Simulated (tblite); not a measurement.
## SiH₃F: geometry relaxation

The run: geometry relaxation of SiH₃F. Method and program: GFN2-xTB geometry optimisation, gas phase (tblite 0.8.0).

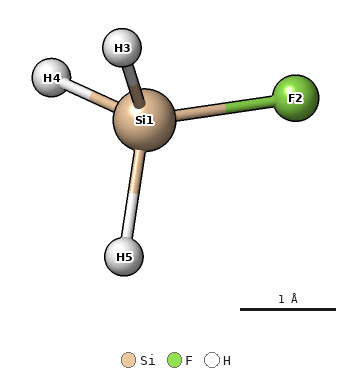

Figure 1. The starting structure (ball-and-stick view, seen at a tilt; atoms are numbered from 1 in the order of the input).

**Summary**

- outcome: converged
- total energy: −219.2799 eV
- hardware: 1 CPU thread, shared host
- peak memory: 0.18 GiB

**The input**
```
{"job": {"kind": "relax", "xc": "GFN2-xTB", "basis": "xTB"}, "charge": 0, "multiplicity": 1}
Si    -0.028976     0.004060    -0.001625
F      1.645076    -0.042108    -0.204671
H     -0.521786     1.345341    -0.298226
H     -0.724523    -0.938650    -0.900063
H     -0.346346    -0.381661     1.381290
```

The first line tells a small driver script what to run in tblite; the rest is the geometry in Å.

Run as:
```bash
OMP_NUM_THREADS=1 python <driver script> task.json out
```

**What the program printed**
```
step      E/eV     max force
  0    -219.11659    2.010
  1    -219.17915    1.299
  2    -219.21947    1.332
  3    -219.23579    0.659
  4    -219.25354    0.335
  5    -219.26364    0.346
  6    -219.27384    0.288
  7    -219.27803    0.157
  8    -219.27912    0.046
  9    -219.27929    0.030
 10    -219.27934    0.027
 11    -219.27953    0.031
 12    -219.27972    0.032
 13    -219.27986    0.019
 14    -219.27988    0.006
```

**Trajectory as extended XYZ (Å, eV, eV/Å), 15 frames, from step=0 to step=14**
```
5
Properties=species:S:1:pos:R:3:forces:R:3 step=0 energy=-219.11659
Si   -0.0290    0.0041   -0.0016    0.8150  -0.2650  -0.0790
F     1.6451   -0.0421   -0.2047   -1.9990   0.0370   0.2040
H    -0.5218    1.3453   -0.2982    0.3360  -0.0110   0.0100
H    -0.7245   -0.9386   -0.9001    0.4980   0.1410   0.0930
H    -0.3463   -0.3817    1.3813    0.3510   0.0980  -0.2280
5
Properties=species:S:1:pos:R:3:forces:R:3 step=1 energy=-219.17915
Si   -0.0173    0.0003   -0.0028    0.1380  -0.1020  -0.0170
F     1.6165   -0.0416   -0.2018   -1.2940   0.0090   0.1170
H    -0.5170    1.3452   -0.2981    0.3520  -0.0910   0.0280
H    -0.7174   -0.9366   -0.8987    0.4690   0.1020   0.0620
H    -0.3413   -0.3803    1.3780    0.3340   0.0820  -0.1890
5
Properties=species:S:1:pos:R:3:forces:R:3 step=2 energy=-219.21947
Si   -0.0091   -0.0045   -0.0037   -1.3160   0.1260   0.1590
F     1.5608   -0.0411   -0.1966    0.4720  -0.0460  -0.1030
H    -0.5026    1.3418   -0.2970    0.2840  -0.0590   0.0230
H    -0.6981   -0.9323   -0.8961    0.3160  -0.0470  -0.0710
H    -0.3276   -0.3769    1.3701    0.2440   0.0250  -0.0080
5
Properties=species:S:1:pos:R:3:forces:R:3 step=3 energy=-219.23579
Si   -0.0220   -0.0035   -0.0021   -0.6470   0.0910   0.0850
F     1.5644   -0.0415   -0.1976   -0.0390  -0.0320  -0.0390
H    -0.4995    1.3414   -0.2968    0.2290   0.0370   0.0040
H    -0.6945   -0.9327   -0.8968    0.2520  -0.1010  -0.1220
H    -0.3248   -0.3765    1.3700    0.2060   0.0050   0.0710
5
Properties=species:S:1:pos:R:3:forces:R:3 step=4 energy=-219.25354
Si   -0.0461   -0.0020    0.0012   -0.0410   0.0510   0.0250
F     1.5498   -0.0426   -0.1978   -0.2470  -0.0240  -0.0100
H    -0.4871    1.3416   -0.2964    0.0920   0.2390  -0.0360
H    -0.6797   -0.9347   -0.9000    0.0920  -0.2230  -0.2330
H    -0.3134   -0.3752    1.3698    0.1030  -0.0440   0.2530
5
Properties=species:S:1:pos:R:3:forces:R:3 step=5 energy=-219.26364
Si   -0.0646   -0.0004    0.0041    0.1840  -0.0020  -0.0050
F     1.5328   -0.0437   -0.1981   -0.2310  -0.0200  -0.0080
H    -0.4758    1.3462   -0.2967    0.0040   0.3250  -0.0510
H    -0.6664   -0.9401   -0.9066    0.0090  -0.2430  -0.2460
H    -0.3026   -0.3750    1.3740    0.0340  -0.0590   0.3110
5
Properties=species:S:1:pos:R:3:forces:R:3 step=6 energy=-219.27384
Si   -0.0857    0.0014    0.0076    0.2490  -0.0540  -0.0290
F     1.5102   -0.0456   -0.1988   -0.1220  -0.0180  -0.0140
H    -0.4622    1.3579   -0.2980   -0.0610   0.2790  -0.0370
H    -0.6500   -0.9510   -0.9190   -0.0360  -0.1660  -0.1640
H    -0.2889   -0.3757    1.3849   -0.0310  -0.0420   0.2440
5
Properties=species:S:1:pos:R:3:forces:R:3 step=7 energy=-219.27803
Si   -0.0938    0.0016    0.0091    0.1500  -0.0420  -0.0230
F     1.4994   -0.0469   -0.1997   -0.0230  -0.0170  -0.0210
H    -0.4566    1.3683   -0.2993   -0.0580   0.1310  -0.0030
H    -0.6427   -0.9592   -0.9279   -0.0230  -0.0650  -0.0610
H    -0.2829   -0.3768    1.3945   -0.0460  -0.0070   0.1090
5
Properties=species:S:1:pos:R:3:forces:R:3 step=8 energy=-219.27912
Si   -0.0917    0.0010    0.0087    0.0420  -0.0130  -0.0060
F     1.5000   -0.0474   -0.2004    0.0090  -0.0180  -0.0240
H    -0.4578    1.3722   -0.2995   -0.0280   0.0310   0.0180
H    -0.6433   -0.9617   -0.9303    0.0080  -0.0150  -0.0120
H    -0.2838   -0.3772    1.3982   -0.0300   0.0140   0.0250
5
Properties=species:S:1:pos:R:3:forces:R:3 step=9 energy=-219.27929
Si   -0.0891    0.0007    0.0083   -0.0020   0.0010   0.0010
F     1.5022   -0.0477   -0.2010    0.0060  -0.0180  -0.0230
H    -0.4596    1.3729   -0.2992   -0.0100  -0.0030   0.0230
H    -0.6445   -0.9619   -0.9303    0.0230  -0.0010   0.0010
H    -0.2856   -0.3770    1.3988   -0.0180   0.0200  -0.0030
5
Properties=species:S:1:pos:R:3:forces:R:3 step=10 energy=-219.27934
Si   -0.0884    0.0006    0.0083   -0.0080   0.0040   0.0020
F     1.5029   -0.0481   -0.2015    0.0020  -0.0170  -0.0210
H    -0.4602    1.3730   -0.2987   -0.0060  -0.0090   0.0240
H    -0.6445   -0.9619   -0.9302    0.0260   0.0010   0.0020
H    -0.2863   -0.3767    1.3989   -0.0140   0.0210  -0.0070
5
Properties=species:S:1:pos:R:3:forces:R:3 step=11 energy=-219.27953
Si   -0.0867    0.0006    0.0081   -0.0200   0.0110   0.0030
F     1.5045   -0.0500   -0.2041   -0.0120  -0.0120  -0.0140
H    -0.4623    1.3733   -0.2962    0.0060  -0.0220   0.0210
H    -0.6430   -0.9622   -0.9303    0.0280   0.0040   0.0050
H    -0.2891   -0.3746    1.3992   -0.0030   0.0190  -0.0160
5
Properties=species:S:1:pos:R:3:forces:R:3 step=12 energy=-219.27972
Si   -0.0860    0.0006    0.0082   -0.0200   0.0130   0.0020
F     1.5048   -0.0526   -0.2074   -0.0190  -0.0050  -0.0050
H    -0.4639    1.3736   -0.2928    0.0120  -0.0250   0.0150
H    -0.6396   -0.9629   -0.9308    0.0210   0.0050   0.0040
H    -0.2918   -0.3717    1.3996    0.0050   0.0130  -0.0170
5
Properties=species:S:1:pos:R:3:forces:R:3 step=13 energy=-219.27986
Si   -0.0867    0.0009    0.0084   -0.0100   0.0060  -0.0010
F     1.5035   -0.0551   -0.2105   -0.0130   0.0010   0.0020
H    -0.4645    1.3739   -0.2896    0.0100  -0.0150   0.0060
H    -0.6354   -0.9638   -0.9315    0.0070   0.0010   0.0010
H    -0.2934   -0.3689    1.3999    0.0060   0.0060  -0.0090
5
Properties=species:S:1:pos:R:3:forces:R:3 step=14 energy=-219.27988
Si   -0.0877    0.0010    0.0085   -0.0020   0.0000  -0.0020
F     1.5022   -0.0557   -0.2111   -0.0030   0.0020   0.0030
H    -0.4640    1.3739   -0.2888    0.0030  -0.0040   0.0030
H    -0.6339   -0.9641   -0.9319   -0.0010  -0.0010  -0.0010
H    -0.2932   -0.3682    1.4000    0.0030   0.0030  -0.0020
```

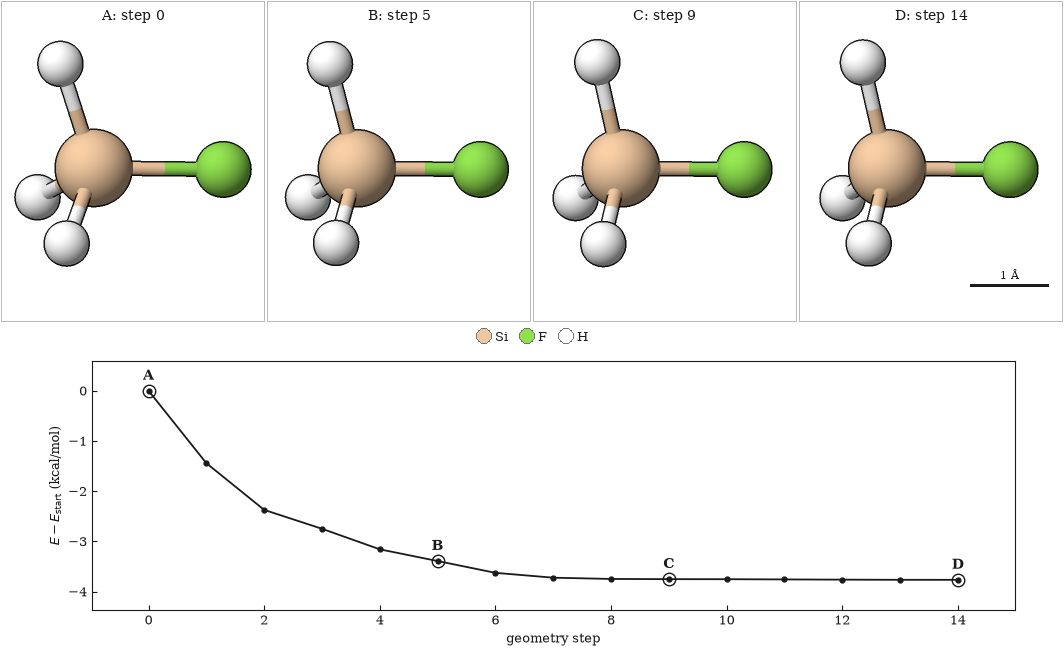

Figure 2. Frames of the relaxation (ball-and-stick view, seen at a tilt) above the curves, on which the letters mark them (steps are counted from 0).

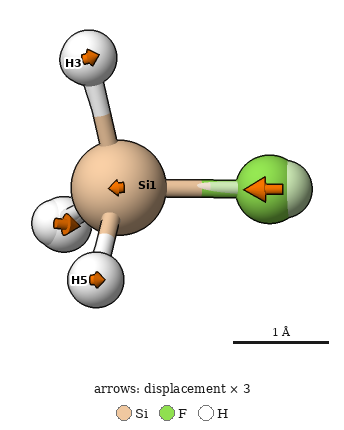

Figure 3. Start (faint) and end (solid) with the displacements as orange arrows, magnified 3 times (ball-and-stick view, seen at a tilt). The two geometries are laid on each other by the best rigid fit. F2 moves most after the best rigid fit: 0.14 Å. By element the largest moves are F 0.14 Å, H 0.10 Å, Si 0.06 Å. Distances before and after: Si1–F2 1.687 → 1.606 Å, Si1–H4 1.476 → 1.454 Å, Si1–H5 1.470 → 1.454 Å, Si1–H3 1.459 → 1.454 Å. Among the angles that change: F2–Si1–H4 112.1° → 105.1°, H3–Si1–H4 107.7° → 113.4°, F2–Si1–H3 109.6° → 105.2°. The energy falls by 3.77 kcal/mol in 14 geometry steps. Largest force component: 2 eV/Å at the start, 0.004 eV/Å at the end. (Atoms are counted from 1 in the order of the input.)

Cost: the GFN2-xTB geometry optimisation behind this (5 atoms in its input) needed 0.13 s of wall time on one thread of Arm Neoverse V1. The machine was shared with other jobs.
